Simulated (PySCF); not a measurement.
**One shape, several levels: CaCl (calcium monochloride)**

Wanted: a comparison of 4 runs (U-r2SCAN/cc-pVTZ, U-revPBE/cc-pVTZ, UPBE0/cc-pVTZ, USVWN5/cc-pVTZ) of CaCl (calcium monochloride). Input form: a Python script.

Program for the calculation: PySCF 2.14.0.

5 further runs of the same task are left out: 1 that didn't finish, 4 set aside as unsound or not needed.

### Step 1. The system as given

CaCl has 2 atoms, charge 0, and is taken as a doublet. SMILES: `[Cl][Ca]`. Geometry: a GFN2-xTB relaxation, a rough one for these elements and not checked as a minimum.

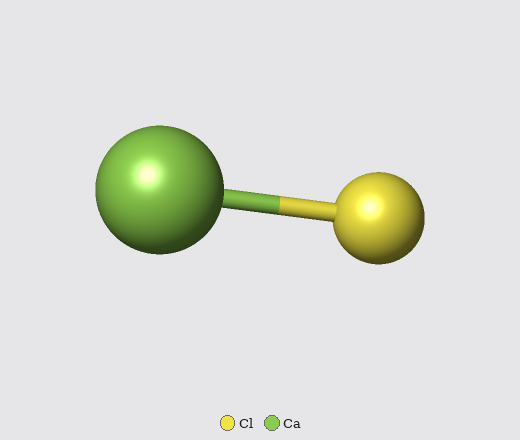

The structure, seen from a chosen angle (chlorine yellow, calcium green).

### Step 2. A single-point energy at U-r2SCAN/cc-pVTZ (run 1)

File run.py:

```python
from pyscf import gto, dft

mol = gto.M(
    atom=[
    ('Cl', (0.000000, 0.000000, 0.000000)),
    ('Ca', (0.000000, 0.000000, 2.364380)),
],
    spin=1,
    charge=0,
    basis='cc-pvtz',
    max_memory=1860,
    verbose=3,
)

mf = dft.UKS(mol)
mf.xc = 'r2scan'
mf.grids.level = 5
mf.conv_tol = 1e-10
mf.kernel()
if not mf.converged:
    mf = mf.newton().run(mf.mo_coeff, mf.mo_occ)

e_tot = mf.e_tot
print('Final energy', e_tot)
```

Run with:

```console
$ OMP_NUM_THREADS=1 python run.py
```

Standard output:

```text
WARN: HOMO -0.126868130534741 >= LUMO -0.126868130534742

converged SCF energy = -1137.8158481327  <S^2> = 0.75039808  2S+1 = 2.000398
Final energy -1137.815848132696
```

It took 22 s on 1 thread of Arm Neoverse V1, shared host; peak memory 0.4 GiB.

### Step 3. A single-point energy at U-revPBE/cc-pVTZ (run 2)

File run.py:

```python
from pyscf import gto, dft

mol = gto.M(
    atom='''
Cl     0.000000     0.000000     0.000000
Ca     0.000000     0.000000     4.468031
''',
    charge=0,
    unit='bohr',
    max_memory=1860,
    verbose=4,
    spin=1,
    basis='cc-pvtz',
)

ks = dft.UKS(mol, xc='revpbe')
ks.conv_tol = 1e-10
ks.grids.level = 5
ks.kernel()
if not ks.converged:
    ks = ks.newton().run(ks.mo_coeff, ks.mo_occ)

e_final = ks.e_tot
print(f'total energy: {e_final:.8f} hartree')
```

Run with:

```console
$ OMP_NUM_THREADS=1 python run.py
```

Standard output:

```text
PySCF version 2.14.0

[... 53 lines left out ...]
WARN: HOMO -0.126609180406069 >= LUMO -0.12660918040607
[... 46 lines left out ...]
converged SCF energy = -1137.69386221188  <S^2> = 0.75015935  2S+1 = 2.0001593
total energy: -1137.69386221 hartree
```

Run time: 11 s. Hardware: 1 thread of Arm Neoverse V1, shared host; peak memory 0.36 GiB.

Run 3 isn't shown in full; the table further down has it.

### Step 4. The energy at USVWN5/cc-pVTZ (run 4)

File start.xyz:

```xyz
2
CaCl
Cl     0.000000     0.000000     0.000000
Ca     0.000000     0.000000     2.364380
```

File input.py:

```python
from pyscf import gto, dft

mol = gto.M(
    atom='start.xyz',
    spin=1,
    verbose=3,
    basis='cc-pvtz',
    max_memory=1860,
)

myscf = dft.UKS(mol, xc='svwn')
myscf.grids.level = 5
myscf.conv_tol = 1e-10
myscf.kernel()
if not myscf.converged:
    myscf = myscf.newton().run(myscf.mo_coeff, myscf.mo_occ)

etot = myscf.e_tot
print('E = %.10f Eh' % etot)
```

Run with:

```console
$ OMP_NUM_THREADS=1 python input.py
```

Standard output:

```text
converged SCF energy = -1134.56523499072  <S^2> = 0.75038398  2S+1 = 2.0003839
E = -1134.5652349907 Eh
```

Run time: 6.9 s. Hardware: 1 thread of Arm Neoverse V1, shared host; peak memory 0.24 GiB.

### Step 5. Overview of the runs

| run | level | energy (Eh) | dipole moment (D) | HOMO energy (eV) | LUMO energy (eV) | wall time |
| --- | --- | --- | --- | --- | --- | --- |
| 1 | U-r2SCAN/cc-pVTZ | -1137.815848 | 3.61 | -3.81 | -2.44 | 22 s |
| 2 | U-revPBE/cc-pVTZ | -1137.693862 | 3.34 | -3.66 | -2.79 | 11 s |
| 3 | UPBE0/cc-pVTZ | -1137.554509 | 3.53 | -4.35 | -2.08 | 11 s |
| 4 | USVWN5/cc-pVTZ | -1134.565235 | 3.77 | -3.77 | -3.00 | 6.9 s |

### Step 6. Outcome

| quantity | value |
| --- | --- |
| run 4: total energy | -1134.56523 Eh |
| run 4: dipole moment | 3.77 D |
| run 4: HOMO energy (highest over α and β) | -3.77 eV |
| run 4: LUMO energy (lowest over α and β) | -3.00 eV |
| run 4: ⟨S²⟩ | 0.750 |

**Reading.** The dipole moment (its size) runs from 3.34 D (U-revPBE/cc-pVTZ) to 3.77 D (USVWN5/cc-pVTZ). Totals of different functionals can't be ranked against each other. All runs together took 51 s, the longest 22 s.
